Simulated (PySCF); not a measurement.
## Excited-state calculation, with input and output: AgF

AgF, SMILES [F][Ag], computed with TDA (SPW92)/Stuttgart-RSC, RKS, core potentials stuttgart-rsc (PySCF 2.14.0).

The geometry was optimised with BP86/LANL2TZ.

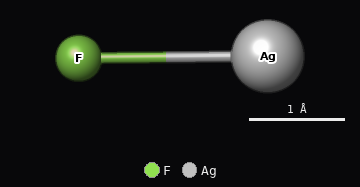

The structure (ball-and-stick view, seen on its broad side). Sticks mark near contacts.

## Input (run.py)
```python
from pyscf import gto, dft, tdscf

system = gto.M(
    atom='input.xyz',
    basis={'default': 'stuttgart-rsc', 'F': '6-31g*'},
    max_memory=1860,
    ecp={'Ag': 'stuttgart-rsc'},
    verbose=3,
    charge=0,
)

myscf = dft.RKS(system, xc='spw92')
myscf.kernel()
if not myscf.converged:
    myscf = myscf.newton().run(myscf.mo_coeff, myscf.mo_occ)

etot = myscf.e_tot
print(f'total energy: {etot:.8f} hartree')

td = myscf.TDA()
td.nstates = 6
td.kernel()
td.analyze()
roots = td.e * 27.211386
osc = td.oscillator_strength()
print('state   eV      nm      f')
for i, (w, f) in enumerate(zip(roots, osc), 1):
    print('%3d %9.4f %8.1f %9.5f' % (i, w, 1239.842 / w, f))
```

## File input.xyz
```
2

F      0.877007    -0.322307     0.410366
Ag    -0.878486     0.228731    -0.384868
```

Command:
```bash
OMP_NUM_THREADS=1 python run.py
```

## Log
```
converged SCF energy = -245.875860619042
total energy: -245.87586062 hartree
Excitation energies (eV)
[2.311372   2.31152359 3.2686626  4.00524898 4.00524988 4.57806476]

** Singlet excitation energies and oscillator strengths **
state   eV      nm      f
  1    2.3114    536.4   0.00647
  2    2.3115    536.4   0.00647
  3    3.2687    379.3   0.02328
  4    4.0052    309.6   0.00000
  5    4.0052    309.6   0.00000
  6    4.5781    270.8   0.00283
```

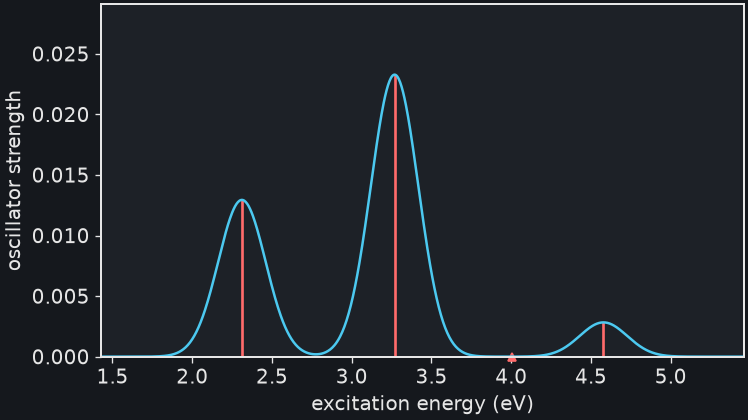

Computed excitations as sticks (degenerate states added up, dark ones marked on the axis), with a Gaussian envelope of 0.35 eV full width at half maximum, scaled to the tallest. Of the 6 states the lowest lies at 2.31 eV (f = 0.006); the strongest line is at 3.27 eV, or 379 nm (f = 0.023).

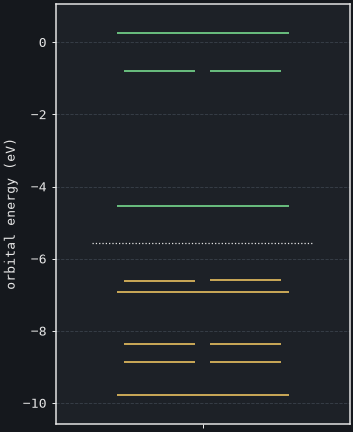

Orbital energies near the frontier; the dotted line parts filled from empty levels, and levels within 0.02 eV of each other stand side by side. Highest filled −6.60 eV, lowest empty −4.53 eV, 2.07 eV apart.

## Key numbers

```tsv
quantity	value
outcome	converged
total energy	−245.875861 hartree
basis functions	50
HOMO	−6.60 eV
LUMO	−4.53 eV
dipole moment	4.70 D
lowest excitation	2.31 eV
hardware	1 thread of Intel Xeon @ 2.50GHz (Skylake/Cascade Lake), 189 GiB of memory available, shared host
wall time	8.1 s
peak memory	0.16 GiB
```
